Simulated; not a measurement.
```xyz
7
charge 1, multiplicity 1
F    -1.2584    0.0076   -1.4784
C    -0.6192   -0.8637   -0.5101
Sn    0.6640    0.8850   -0.4937
H    -0.2839   -1.7569   -1.0346
H    -1.3385   -1.0880    0.2736
H    -0.9312    2.0963    0.9902
H    -1.1660    1.3921    1.1554
```

Describe the molecule in this file.

It has 7 atoms: 1 carbon, 4 hydrogen, 1 fluorine and 1 tin (CH4FSn(+)). Judged by distances it falls into 2 fragments: CH2FSn, H2. The point group is C1.

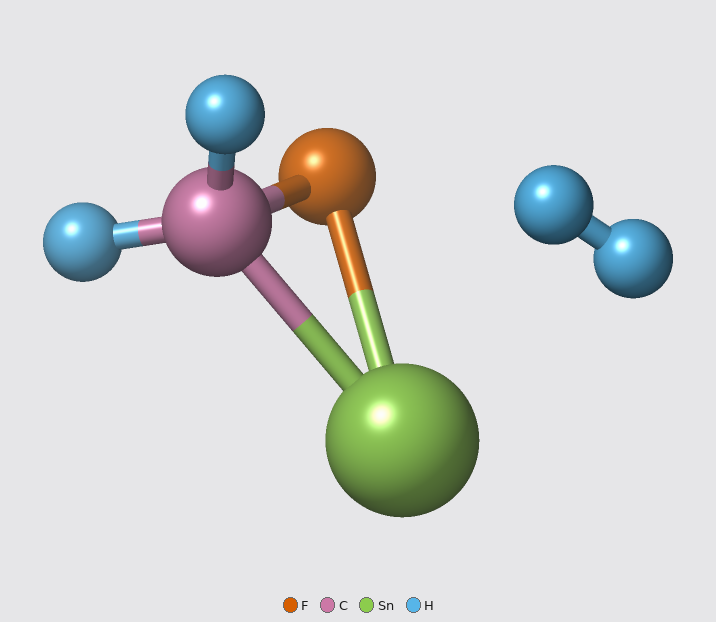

Simulated data, not a measurement (program: the program).

Time and hardware: the PBE-D4/def2-TZVPP run behind this (7 atoms in its input) took 1.9 s of wall time on 2 threads of Arm Neoverse V1. The host was shared, and the program was a development build.
